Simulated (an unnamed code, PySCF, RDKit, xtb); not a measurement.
# Solving CH4AlBCl+, step by step, part 2 of 2

Given the formula CH4AlBCl+ (charge +1) and nothing else, which arrangement of the atoms is the most stable in the gas at 298.15 K, and what are its properties?

xtb, the unnamed code and PySCF; isolated molecules.

### Step 10. c339b at CCSD(T)/def2-TZVP

input.yaml reads:

```yaml
crystal:
  periodic: [false, false, false]
  atoms:
    - {symbol: C, position_ang: [-2.138101, 1.824662, -0.075647]}
    - {symbol: Al, position_ang: [-0.708800, -0.118102, -2.291123]}
    - {symbol: B, position_ang: [-2.150851, 0.465882, -0.767805]}
    - {symbol: Cl, position_ang: [0.612362, -0.738543, -3.717174]}
    - {symbol: H, position_ang: [-2.971675, -0.401455, -0.610043]}
    - {symbol: H, position_ang: [-2.984134, 2.351922, -0.581326]}
    - {symbol: H, position_ang: [-1.257206, 2.474138, -0.144685]}
    - {symbol: H, position_ang: [-2.483250, 1.737887, 0.970436]}
basis:
  gaussian:
    orbitals: def2-TZVP
total_charge: 1
correlation:
  method: ccsd_t
  frozen_orbitals: {C: 1, H: 0, Cl: 5, Al: 5, B: 1}
```

The run is started by

```
$ dft run input.yaml --threads 2 --pin off --max-ram 4350MiB --events-out events.jsonl --progress --plain --runs-dir runs
```

What it wrote (excerpt; [...] marks lines left out):

```text
Warning: RAYON_NUM_THREADS=2 ignored (pool sized by the plan → 2); use --threads N
Functional definition: HF
  name "HF"
[...]
1033 factors; integrals over basis functions are off by at most 1.2e-3 eV
[...]
mean field -20847.49990420 eV, -766.1314905365 hartree, gradient 2.8e-6 eV, S^2 0.000000; 0 other end points of the search recorded, 0 dependent functions left out
12 core orbitals not correlated: weight in the atoms' cores, before any rotation towards them, 1.000 or more for the frozen orbitals, at most 0.000 for the correlated occupied ones
reference -20847.49990420 eV, -766.1314905365 hartree; 10, 10 occupied and 138, 138 virtual orbitals, 1033 factors
second order -13.34957214 eV of doubles, -0.00000000 eV of singles
cycle   1  -14.30277190 eV  change   -9.5e-1 eV  update   8.3e-2
[...]
cycle   9  -14.73030807 eV  change   -6.6e-6 eV  update   2.4e-5
perturbative correction -0.59649137 eV, -0.0219206535 hartree
Total energy: -20862.82670364 eV, -766.6947400270 hartree
```

It took 17 s on 2 threads of Intel Xeon Platinum 8259CL at 2.50GHz (Skylake/Cascade Lake), shared host; peak memory 1.1 GiB.

### Step 11. Free energies and the winner

Energies in kcal/mol from c273a; G adds the thermal terms to the CCSD(T)/def2-TZVP energy.

```csv
label,SMILES,spin,"r2SCAN-D4/def2-SVP, relaxed",HF/def2-TZVP,MP2/def2-TZVP,CCSD(T)/def2-TZVP,G,share at equilibrium,T1
c273a,[BH]1[CH2][AlH][Cl]1 ‡,singlet,0.0,0.0,0.0,0.0,0.0,98.2 %,0.012
c971a,B[CH2][Al+][Cl],singlet,4.8,-2.6,2.1,2.1,2.4,1.7 %,0.011
c339b,C[BH][Al+][Cl],singlet,3.5,-1.3,5.8,3.7,4.0,0.1 %,0.012
```

‡ marks the bonded skeleton alone, with all bonds drawn single: no Lewis structure was assigned that passes a check against the bond lengths.

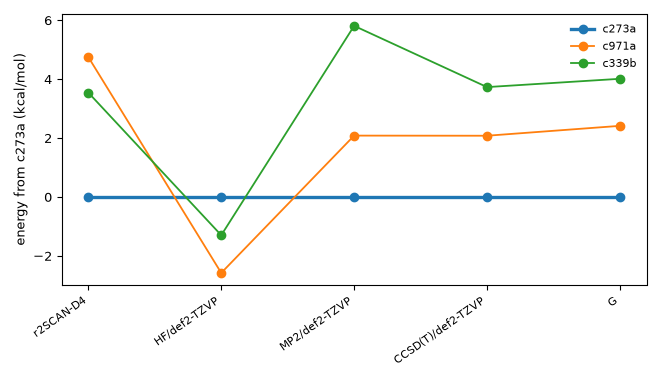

The finalists at each level, measured from c273a.

Lowest found: c273a, `[BH]1[CH2][AlH][Cl]1` ‡, a singlet of point group C1. Bond lengths: C1–Al2 1.941 Å, C1–B3 1.524 Å, Al2–Cl4 2.337 Å, B3–Cl4 1.898 Å, Al2–H5 1.556 Å, C1–H6 1.098 Å, C1–H7 1.116 Å, B3–H8 1.193 Å. Some angles: C1–Al2–Cl4 80.4°, Al2–C1–B3 92.0°, C1–B3–Cl4 108.1°, Al2–Cl4–B3 71.8°, C1–Al2–H5 159.7°, Cl4–Al2–H5 119.9°, Al2–C1–H6 128.2°, Al2–C1–H7 97.5°, B3–C1–H6 119.0°, B3–C1–H7 108.1°.

```xyz
8

C     0.2889    0.2121   -0.2487
Al   -0.3138    1.6887   -1.3558
B     0.8778   -0.5180   -1.4502
Cl    1.3030    0.7742   -2.7737
H    -1.1419    2.9223   -1.8182
H    -0.2844   -0.3590    0.4939
H     1.1175    0.7490    0.2716
H     0.9960   -1.6455   -1.8216
```

‡ marks the bonded skeleton alone, with all bonds drawn single: no Lewis structure was assigned that passes a check against the bond lengths.

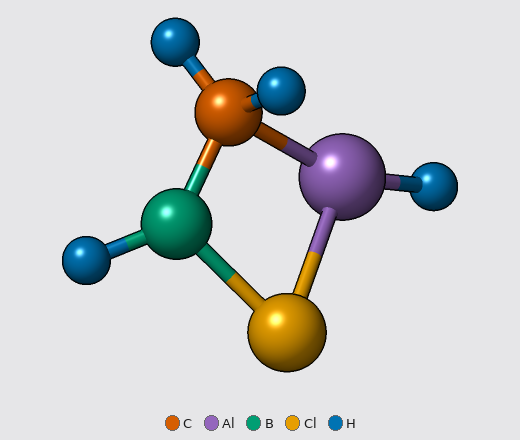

The lowest structure found, seen from a chosen angle (carbon orange, aluminium purple, boron teal, chlorine amber, hydrogen blue).

### Step 12. Density, orbitals and dipole (PBE0/def2-TZVPD)

input.yaml reads:

```yaml
crystal:
  periodic: [false, false, false]
  atoms:
    - {symbol: C, position_ang: [0.288940, 0.212092, -0.248650]}
    - {symbol: Al, position_ang: [-0.313757, 1.688664, -1.355791]}
    - {symbol: B, position_ang: [0.877805, -0.518019, -1.450200]}
    - {symbol: Cl, position_ang: [1.303019, 0.774200, -2.773728]}
    - {symbol: H, position_ang: [-1.141873, 2.922279, -1.818230]}
    - {symbol: H, position_ang: [-0.284387, -0.359026, 0.493868]}
    - {symbol: H, position_ang: [1.117536, 0.749018, 0.271631]}
    - {symbol: H, position_ang: [0.995965, -1.645533, -1.821611]}
basis:
  gaussian:
    orbitals: def2-TZVPD
total_charge: 1
hamiltonian:
  xc: {name: PBE0}
output:
  forces: true
  orbitals: {seedname: orbitals}
```

The run is started by

```
$ dft run input.yaml --threads 2 --pin off --max-ram 4350MiB --events-out events.jsonl --progress --plain --runs-dir runs
```

What it wrote (excerpt; [...] marks lines left out):

```text
Warning: RAYON_NUM_THREADS=2 ignored (pool sized by the plan → 2); use --threads N
Functional definition: PBE0
  name "PBE0"
[...]
1145 factors; their error is unknown
[...]
mean field -20883.28700082 eV, -767.4466420800 hartree, gradient 1.5e-5 eV, S^2 0.000000; 0 other end points of the search recorded, 0 dependent functions left out
[...]
reference -20883.28703868 eV, -767.4466434710 hartree; 22, 22 occupied and 177, 177 virtual orbitals, 1145 factors
[...]
Atom 3 at     1.303019     0.774200    -2.773728 Å, force    -0.194039    -0.104205     0.330694 eV/Å
Atom 4 at    -1.141873     2.922279    -1.818230 Å, force     0.008256    -0.006778     0.020295 eV/Å
Atom 5 at    -0.284387    -0.359026     0.493868 Å, force     0.163737     0.223127    -0.269478 eV/Å
Atom 6 at     1.117536     0.749018     0.271631 Å, force    -0.185615    -0.091456    -0.133007 eV/Å
Atom 7 at     0.995965    -1.645533    -1.821611 Å, force    -0.026011     0.269026     0.104449 eV/Å
Dipole moment:    -0.302633     0.169220     0.390629 e Å
```

Run time: 8.7 s. Hardware: 2 threads of Intel Xeon Platinum 8259CL at 2.50GHz (Skylake/Cascade Lake), shared host.

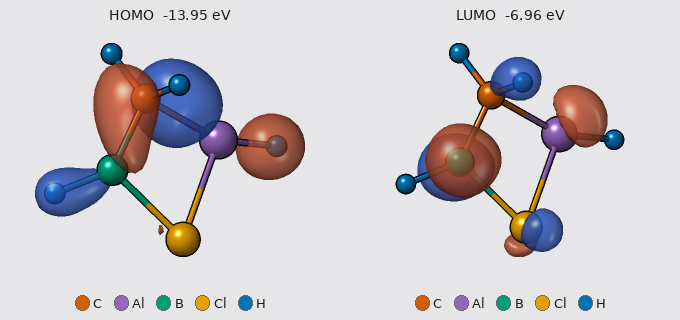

Frontier orbitals of this run, surfaces at ±0.2 Å^-3/2.

### Step 13. Frequencies after a tight-binding relaxation (GFN2-xTB)

start.xyz reads:

```xyz
8
c273a
C      0.288940     0.212092    -0.248650
Al    -0.313757     1.688664    -1.355791
B      0.877805    -0.518019    -1.450200
Cl     1.303019     0.774200    -2.773728
H     -1.141873     2.922279    -1.818230
H     -0.284387    -0.359026     0.493868
H      1.117536     0.749018     0.271631
H      0.995965    -1.645533    -1.821611
```

The run is started by

```
$ xtb start.xyz --gfn 2 --ohess tight --chrg 1
```

What it wrote (excerpt; [...] marks lines left out):

```text
[...]
         ::                     SUMMARY                     ::
         :::::::::::::::::::::::::::::::::::::::::::::::::::::
         :: total energy             -10.615797917730 Eh    ::
         :: gradient norm              0.000138006183 Eh/a0 ::
         :: HOMO-LUMO gap              3.201516209934 eV    ::
         ::.................................................::
         :: SCC energy               -10.697747855309 Eh    ::
         :: -> isotropic ES            0.138863430281 Eh    ::
         :: -> anisotropic ES         -0.012320941723 Eh    ::
         :: -> anisotropic XC         -0.009193174277 Eh    ::
         :: -> dispersion             -0.003479508551 Eh    ::
         :: repulsion energy           0.081949937578 Eh    ::
         :: add. restraining           0.000000000000 Eh    ::
         :: total charge               1.000000000000 e     ::
         :::::::::::::::::::::::::::::::::::::::::::::::::::::
[...]
          | TOTAL ENERGY              -10.615797917769 Eh   |
          | TOTAL ENTHALPY            -10.564815034271 Eh   |
          | TOTAL FREE ENERGY         -10.600811184844 Eh   |
          | GRADIENT NORM               0.000138026245 Eh/α |
[...]
```

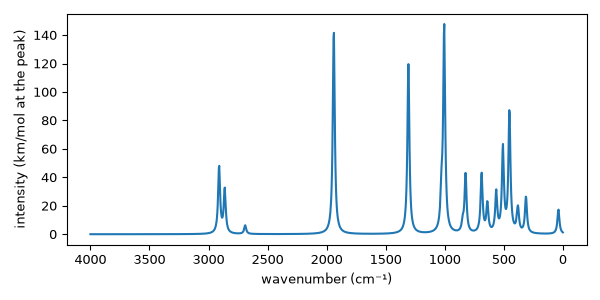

Harmonic infrared spectrum, unscaled, lines broadened by 10 cm⁻¹.

### Step 14. Electronic excitations (TD-PBE0/def2-SVPD)

An in-house driver calls PySCF's response routines at TD-PBE0/def2-SVPD; it has no typed input.

What it wrote:

```text
coarse grid: 7904 points
cycle   1  E = -767.0140981124  dE =  5.226e-01  |g| = 3.662e-01  |ddm| = 3.301e+00
cycle   2  E = -767.0130663502  dE =  1.032e-03  |g| = 3.831e-01  |ddm| = 1.198e+00
cycle   3  E = -767.0545621782  dE = -4.150e-02  |g| = 4.718e-02  |ddm| = 5.423e-01
cycle   4  E = -767.0551589182  dE = -5.967e-04  |g| = 2.013e-02  |ddm| = 1.138e-01
cycle   5  E = -767.0552772872  dE = -1.184e-04  |g| = 3.481e-03  |ddm| = 2.908e-02
cycle   6  E = -767.0552805031  dE = -3.216e-06  |g| = 1.192e-03  |ddm| = 7.871e-03
final grid: 67544 points
cycle   7  E = -767.1442100068  dE = -1.202e-05  |g| = 4.614e-03  |ddm| = 3.070e-02
cycle   8  E = -767.1442077448  dE =  2.262e-06  |g| = 5.491e-03  |ddm| = 1.113e-02
cycle   9  E = -767.1442158173  dE = -8.073e-06  |g| = 4.467e-04  |ddm| = 5.777e-03
cycle  10  E = -767.1442158766  dE = -5.929e-08  |g| = 8.488e-05  |ddm| = 7.475e-04
cycle  11  E = -767.1442158785  dE = -1.950e-09  |g| = 2.571e-05  |ddm| = 1.521e-04
cycle  12  E = -767.1442158787  dE = -2.005e-10  |g| = 7.609e-06  |ddm| = 4.824e-05
converged SCF energy = -767.1442158787

Static polarisability (au): isotropic 55.649, principal 43.135 58.817 64.995

Singlet excitations
state   eV       nm        f      main configurations
  1   5.5747    222.4   0.02546   H->L 0.95
  2   5.9639    207.9   0.01040   H->L+1 0.97
  3   6.7632    183.3   0.00917   H-1->L 0.89
  4   7.1890    172.5   0.03674   H->L+2 0.59, H->L+3 0.19, H-2->L 0.13
  5   7.3167    169.5   0.00461   H-1->L+1 0.37, H->L+3 0.32, H-2->L 0.18
  6   7.4419    166.6   0.05585   H-1->L+1 0.39, H->L+3 0.28
  7   7.4805    165.7   0.03381   H-3->L 0.39, H->L+2 0.14, H->L+3 0.13
  8   7.6286    162.5   0.06092   H-2->L 0.43, H-3->L 0.24, H-2->L+1 0.12

Triplet excitations (Tamm-Dancoff, eV): 4.9189 5.5090 6.0791
```

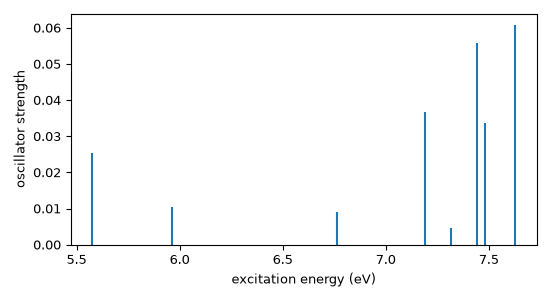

Vertical excitations as sticks.

The roots found:

```
excited state  energy (eV)  strength
            1        5.575    0.0255
            2        5.964    0.0104
            3        6.763    0.0092
            4        7.189    0.0367
            5        7.317    0.0046
            6        7.442    0.0558
            7        7.481    0.0338
            8        7.629    0.0609
```

### Step 15. NMR shieldings (GIAO PBE0/pcSseg-1)

An in-house driver calls PySCF's response routines at GIAO PBE0/pcSseg-1; it has no typed input.

What it wrote:

```text
coarse grid: 7904 points
cycle   1  E = -767.2966210305  dE =  5.548e-01  |g| = 3.839e-01  |ddm| = 2.535e+00
cycle   2  E = -767.2953322674  dE =  1.289e-03  |g| = 4.047e-01  |ddm| = 8.518e-01
cycle   3  E = -767.3386788269  dE = -4.335e-02  |g| = 4.749e-02  |ddm| = 4.098e-01
cycle   4  E = -767.3392634937  dE = -5.847e-04  |g| = 2.120e-02  |ddm| = 7.075e-02
cycle   5  E = -767.3393757527  dE = -1.123e-04  |g| = 3.951e-03  |ddm| = 2.234e-02
cycle   6  E = -767.3393789042  dE = -3.151e-06  |g| = 1.276e-03  |ddm| = 5.549e-03
final grid: 67544 points
cycle   7  E = -767.3598662396  dE = -1.684e-05  |g| = 5.244e-03  |ddm| = 1.362e-02
cycle   8  E = -767.3598640287  dE =  2.211e-06  |g| = 5.668e-03  |ddm| = 8.240e-03
cycle   9  E = -767.3598720274  dE = -7.999e-06  |g| = 7.102e-04  |ddm| = 4.656e-03
cycle  10  E = -767.3598721365  dE = -1.091e-07  |g| = 1.609e-04  |ddm| = 8.005e-04
cycle  11  E = -767.3598721436  dE = -7.099e-09  |g| = 2.566e-05  |ddm| = 1.964e-04
cycle  12  E = -767.3598721438  dE = -1.555e-10  |g| = 9.310e-06  |ddm| = 3.059e-05
converged SCF energy = -767.3598721438

GIAO shielding tensors (ppm)
atom      isotropic    diamagn.    paramagn.     s11        s22        s33       span
  0 C      145.315     253.455    -108.140    108.079    159.109    168.758     60.680
  1 Al     351.812     792.905    -441.094    120.470    337.143    597.821    477.351
  2 B       28.124     195.438    -167.315    -65.040     60.274     89.137    154.177
  3 Cl     587.821    1147.145    -559.324    369.468    665.371    728.624    359.156
  4 H       25.098      25.200      -0.102     21.841     22.089     31.364      9.523
  5 H       28.093      29.352      -1.259     24.156     25.199     34.923     10.767
  6 H       28.811      28.276       0.535     25.372     26.449     34.612      9.240
  7 H       23.996      26.265      -2.270     22.686     24.453     24.848      2.162
```

Isotropic shieldings (absolute, not shifts):

```csv
atoms,shielding (ppm)
C1,145.3
Al2,351.8
B3,28.1
Cl4,587.8
H5,25.10
H6,28.09
H7,28.81
H8,24.00
```

### Step 16. One electron fewer at the same geometry (PBE0/def2-TZVPD)

input.yaml, as its differences from that of step 12:

```diff
@@ -14,7 +14,7 @@
     orbitals: def2-TZVPD
-total_charge: 1
+total_charge: 2
+magnetization:
+  spin_polarized: true
+  initial_magnetization: 1
 hamiltonian:
   xc: {name: PBE0}
-output:
-  forces: true
-  orbitals: {seedname: orbitals}
```

The run is started by

```
$ dft run input.yaml --threads 2 --pin off --max-ram 4350MiB --events-out events.jsonl --progress --plain --runs-dir runs
```

What it wrote (excerpt; [...] marks lines left out):

```text
Warning: RAYON_NUM_THREADS=2 ignored (pool sized by the plan → 2); use --threads N
Functional definition: PBE0
  name "PBE0"
[...]
1145 factors; their error is unknown
[...]
mean field -20867.22396160 eV, -766.8563362763 hartree, gradient 2.0e-5 eV, S^2 0.764757; 2 other end points of the search recorded, 0 dependent functions left out
reference -20867.22399464 eV, -766.8563374905 hartree; 22, 21 occupied and 177, 178 virtual orbitals, 1145 factors
Total energy: -20867.22399464 eV, -766.8563374905 hartree
```

It took 14 s on 2 threads of Intel Xeon Platinum 8259CL at 2.50GHz (Skylake/Cascade Lake), shared host; peak memory 0.61 GiB.

Difference from the parent: 16.06 eV.

### Step 17. One electron more at the same geometry (PBE0/def2-TZVPD)

input.yaml, as its differences from that of step 16:

```diff
@@ -14,3 +14,6 @@
     orbitals: def2-TZVPD
-total_charge: 2
+scf:
+  lower_state_search: off
+hamiltonian:
+  xc: {name: PBE0}
 magnetization:
@@ -18,3 +21 @@
   initial_magnetization: 1
-hamiltonian:
-  xc: {name: PBE0}
```

The run is started by

```
$ dft run input.yaml --threads 2 --pin off --max-ram 4350MiB --events-out events.jsonl --progress --plain --runs-dir runs
```

What it wrote (excerpt; [...] marks lines left out):

```text
Warning: RAYON_NUM_THREADS=2 ignored (pool sized by the plan → 2); use --threads N
Functional definition: PBE0
  name "PBE0"
[...]
1145 factors; their error is unknown
[...]
mean field -20888.51204104 eV, -767.6386587662 hartree, gradient 4.4e-6 eV, S^2 0.758445; 0 other end points of the search recorded, 0 dependent functions left out
reference -20888.51208766 eV, -767.6386604795 hartree; 23, 22 occupied and 176, 177 virtual orbitals, 1145 factors
Total energy: -20888.51208766 eV, -767.6386604795 hartree
Checks for a lower state left out: stability, starts, cluster_reference, orbital_swaps, neighbouring_geometries, increment
```

It took 9 s on 2 threads of Intel Xeon Platinum 8259CL at 2.50GHz (Skylake/Cascade Lake), shared host; peak memory 0.56 GiB.

Parent less the species with the added electron: 5.23 eV.

### Step 18. The triplet at the same geometry (PBE0/def2-TZVPD)

input.yaml, as its differences from that of step 17:

```diff
@@ -12,10 +12,5 @@
 basis:
-  gaussian:
-    orbitals: def2-TZVPD
-scf:
-  lower_state_search: off
-hamiltonian:
-  xc: {name: PBE0}
-magnetization:
-  spin_polarized: true
-  initial_magnetization: 1
+  gaussian: {orbitals: def2-TZVPD}
+total_charge: 1
+magnetization: {spin_polarized: true, initial_magnetization: 2}
+hamiltonian: {xc: {name: PBE0}}
```

The run is started by

```
$ dft run input.yaml --threads 2 --pin off --max-ram 4350MiB --events-out events.jsonl --progress --plain --runs-dir runs
```

What it wrote (excerpt; [...] marks lines left out):

```text
Warning: RAYON_NUM_THREADS=2 ignored (pool sized by the plan → 2); use --threads N
Functional definition: PBE0
  name "PBE0"
[...]
1145 factors; their error is unknown
[...]
mean field -20878.35914758 eV, -767.2655468134 hartree, gradient 1.9e-5 eV, S^2 2.008382; 6 other end points of the search recorded, 0 dependent functions left out
reference -20878.35918797 eV, -767.2655482976 hartree; 23, 21 occupied and 176, 178 virtual orbitals, 1145 factors
Total energy: -20878.35918797 eV, -767.2655482976 hartree
```

It took 17 s on 2 threads of Intel Xeon Platinum 8259CL at 2.50GHz (Skylake/Cascade Lake), shared host; peak memory 0.62 GiB.

It lies 4.93 eV above the singlet.

### Step 19. Stability of the closed-shell solution (PBE0/def2-SVP)

job.py reads:

```python
from pyscf import gto, dft

mol = gto.Mole()
mol.atom = [
    ('C', (0.288940, 0.212092, -0.248650)),
    ('Al', (-0.313757, 1.688664, -1.355791)),
    ('B', (0.877805, -0.518019, -1.450200)),
    ('Cl', (1.303019, 0.774200, -2.773728)),
    ('H', (-1.141873, 2.922279, -1.818230)),
    ('H', (-0.284387, -0.359026, 0.493868)),
    ('H', (1.117536, 0.749018, 0.271631)),
    ('H', (0.995965, -1.645533, -1.821611)),
]
mol.basis = 'def2-svp'
mol.spin = 0
mol.charge = 1
mol.max_memory = 3100
mol.verbose = 3
mol.build()

ks = dft.RKS(mol, xc='pbe0')
ks = ks.density_fit(auxbasis='def2-universal-jkfit')
ks.max_cycle = 100
ks.grids.level = 3
ks.kernel()
if not ks.converged:
    ks = ks.newton().run(ks.mo_coeff, ks.mo_occ)

energy = ks.e_tot
print(f'total energy: {energy:.8f} hartree')
mo_i, mo_e, stable_i, stable_e = ks.stability(internal=True, external=True, return_status=True)
print('stable: internal', stable_i, 'external', stable_e)
```

The run is started by

```
$ OMP_NUM_THREADS=2 python job.py
```

What it wrote:

```text
converged SCF energy = -767.13388142456
total energy: -767.13388142 hartree
<class 'pyscf.df.df_jk.DFRKS'> wavefunction is stable in the internal stability analysis
<class 'pyscf.df.df_jk.DFRKS'> wavefunction is stable in the real -> complex stability analysis
<class 'pyscf.df.df_jk.DFRKS'> wavefunction is stable in the RHF/RKS -> UHF/UKS stability analysis
stable: internal True external True
```

### Step 20. What came out

This closing draws on all 2 parts.

```
                                                     quantity                                                                     value
                                       lowest structure found                                       [BH]1[CH2][AlH][Cl]1 ‡, singlet, C1
                                                next finalist                        B[CH2][Al+][Cl], singlet, 2.4 kcal/mol higher in G
                    share at equilibrium, among the finalists                                                                    98.2 %
                                                       funnel  65 starts, 44 minima at GFN2-xTB, 11 screening runs, 6 relaxed, 3 ranked
harmonic wavenumbers, lowest and highest (r2SCAN-D4/def2-SVP)                                                         160 and 3173 cm⁻¹
                          rotational constants, same geometry                                              0.2324, 0.1497, 0.09526 cm⁻¹
                                HOMO energy (PBE0/def2-TZVPD)                                                                 -13.95 eV
                                LUMO energy (PBE0/def2-TZVPD)                                                                  -6.96 eV
                              HOMO–LUMO gap (PBE0/def2-TZVPD)                                                                   6.99 eV
                        lowest excitation (TD-PBE0/def2-SVPD)                                                       5.57 eV (f = 0.025)
                 strongest of the states computed, same level                                                       7.63 eV (f = 0.061)
          lowest triplet excitation, same level, Tamm-Dancoff                                                                   4.92 eV
                                   vertical ionisation energy                                                                  16.06 eV
               vertical recombination energy (electron added)                                                                   5.23 eV
                                vertical triplet less singlet                                                                  +4.93 eV
```

In words: The lowest structure found is `[BH]1[CH2][AlH][Cl]1` ‡. The margin, 2.4 kcal/mol, is modest. r2SCAN-D4/def2-SVP, relaxed and MP2/def2-TZVP already put its bonding pattern lowest among the structures in one piece; HF/def2-TZVP favours the singlet B[CH2][Al+][Cl]. One minimum inside the window was never screened. Lowest found is not proven lowest: the search is finite, and each finalist counts with one conformer. Patterns outside the rules of the enumeration were met only by chance.

‡ marks the bonded skeleton alone, with all bonds drawn single: no Lewis structure was assigned that passes a check against the bond lengths.
